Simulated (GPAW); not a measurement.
# Deformation density of HfO₂

HfO₂ in the tetragonal space group P4₂/nmc; a = 3.607 Å and c = 5.217 Å. Plotted is the density by PBE in GPAW (a 550 eV cutoff and 5 × 5 × 4 k-points) minus the superposed densities of free spherical atoms, in a plane that holds the shortest Hf–O distance. The geometry is the one relaxed with PBE. Orange marks more electrons than in the free atoms, purple fewer; grey discs hide the 0.65 Å about each nucleus in or near the plane.

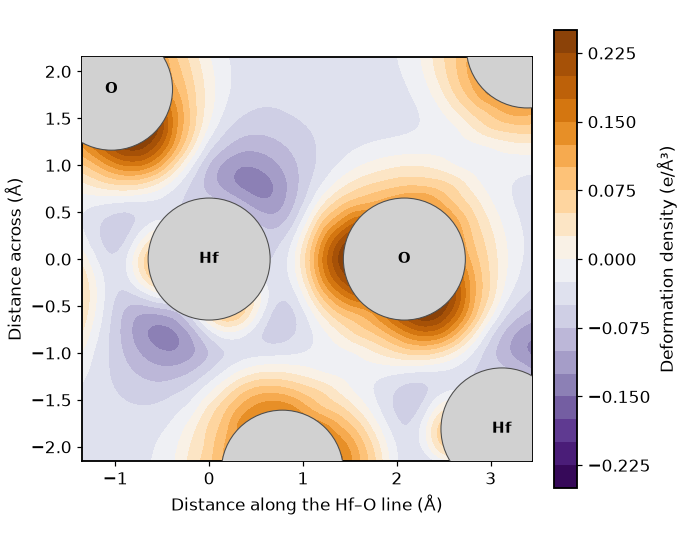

Hf and O are 2.08 Å apart. Halfway between them the deformation density is 0.060 e/Å³. Summed over the region nearest to each atom, the charges are O −0.29 e and Hf +0.58 e (positive: electrons lost). Pure HfO₂ takes this form only at high temperature.

Values given without a source come from calculations.

The run (GPAW, SCF and density, PBE, HfO2, 6 atoms, k-mesh 5×5×4, cutoff 550 eV) took 15 s on 8 MPI ranks of Arm Neoverse N1, shared host.
